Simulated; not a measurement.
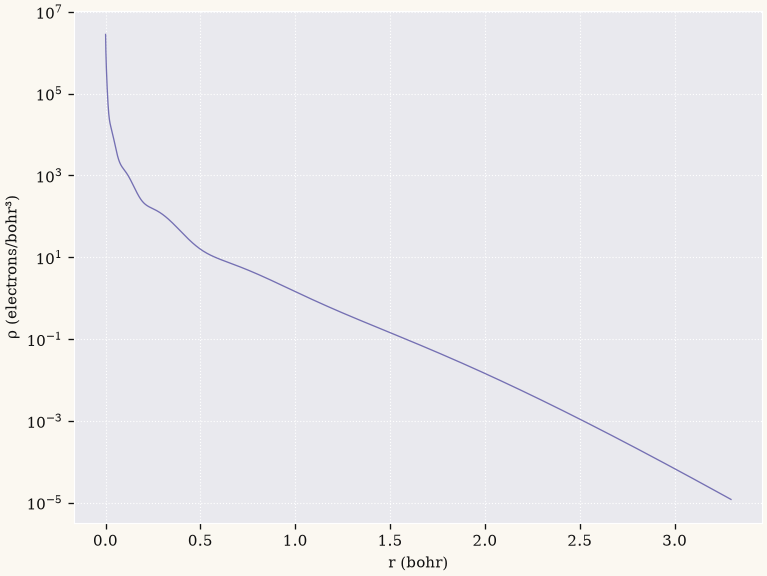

System: Np¹²⁺ (Z = 93, 81 electrons), configuration [Xe] 4f14 5d10 6s2 6p1 (high spin). Computed with the in-house radial solver: scalar-relativistic Kohn-Sham, LB94 model potential, spin-polarised, spherical densities, finite nucleus.

The plot shows the electron density ρ(r) on a logarithmic scale.

Describe it and give its main numbers.

The density falls from 2.8×10⁶ electrons/bohr³ at the inner end (r = 0.00054 bohr) to 0.001 at r = 2.52 bohr, a common measure of the size of an atom or ion. The steps in the slope mark the shells; the radial density has its minima at 0.017, 0.074 and 0.21 bohr.

Timing: the run behind this needed 0.61 s on one thread (processor not recorded).
